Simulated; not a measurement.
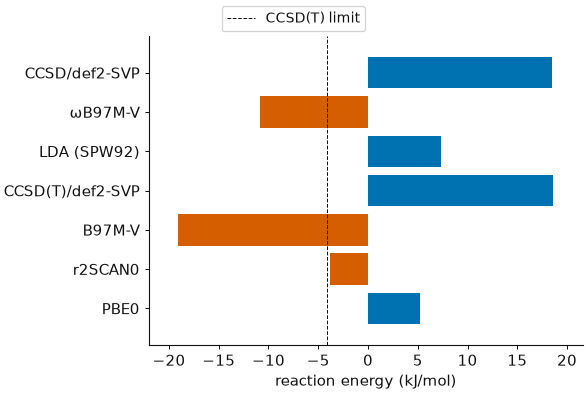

Electronic reaction energy of AlSiH₄SF ([F][Al]([SiH3])[SH]) → AlSiH₄SF (F[SiH2][S][AlH2]) (SMILES in brackets) at several levels (functionals in def2-TZVPP unless a basis is named), isolated molecules at PBE0-D4 triple-zeta geometries, minima by their frequencies, no zero-point or thermal terms. The line is frozen-core CCSD(T) at the basis limit (MP2 extrapolated from triple and quadruple zeta, plus CCSD(T) less MP2 in a smaller set). No dispersion term is added to r2SCAN0 and PBE0. The distance of CCSD/def2-SVP and CCSD(T)/def2-SVP to the limit includes basis error. The limit lies 4.0 kJ/mol from CCSD(T)/def2-TZVPP, so the line itself is uncertain by a part of that.

**What range do the values span, the line included?**

From −19.0 kJ/mol (B97M-V) to 18.6 kJ/mol (CCSD(T)/def2-SVP).

**Give the values.**

```csv
level,kJ/mol,less CCSD(T) limit
CCSD/def2-SVP,18.4,22.5
ωB97M-V,−10.9,−6.8
LDA (SPW92),7.3,11.4
CCSD(T)/def2-SVP,18.6,22.7
B97M-V,−19.0,−15.0
r2SCAN0,−3.8,0.3
PBE0,5.2,9.3
CCSD(T) limit,−4.1,0.0
```

Note: one conformer of each flexible molecule.
